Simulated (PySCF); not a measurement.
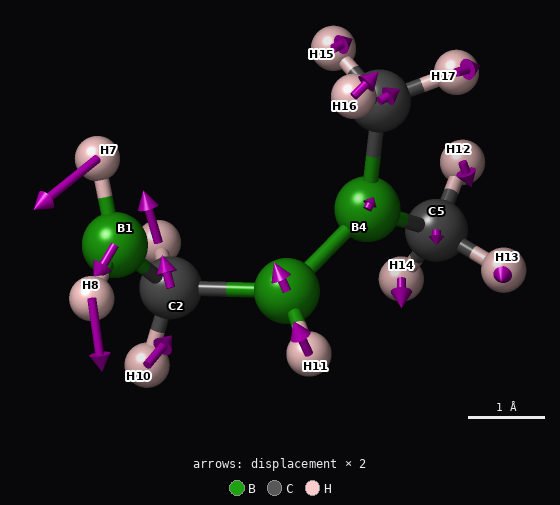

A relaxation of C$_{3}$H$_{11}$B$_{3}$. The starting structure is drawn; purple arrows show the displacements, 2 times their true length. The two geometries are superimposed by the best rigid fit.

A ball-and-stick model, seen at a tilt.

The start comes from GFN2-xTB.

Computed with PySCF 2.14.0, density-fitted response routines, PBE0-D3(BJ)/def2-SVP geometry optimisation, gas phase. 

> Describe the change and its energy.

The energy falls by 0.149 eV in 13 geometry steps. The largest force component goes from 1.2 to 0.023 eV/Å. An H atom moves most after the best rigid fit: 0.62 Å. By element the largest moves are H 0.62 Å, B 0.28 Å, C 0.23 Å. Near-neighbour distances that change, for instance: B–H 1.178 → 1.219 Å, B–B 1.638 → 1.677 Å, C–H 1.091 → 1.109 Å, B–C 1.561 → 1.544 Å. Bond angles that change, for instance: B–C–H 107.4° → 97.6°, B–C–H 112.8° → 117.6°, B–C–H 107.8° → 104.4°.

Timing: the PBE0-D3(BJ)/def2-SVP geometry optimisation behind this (17 atoms in its input) took 92 s on one thread (processor not recorded).
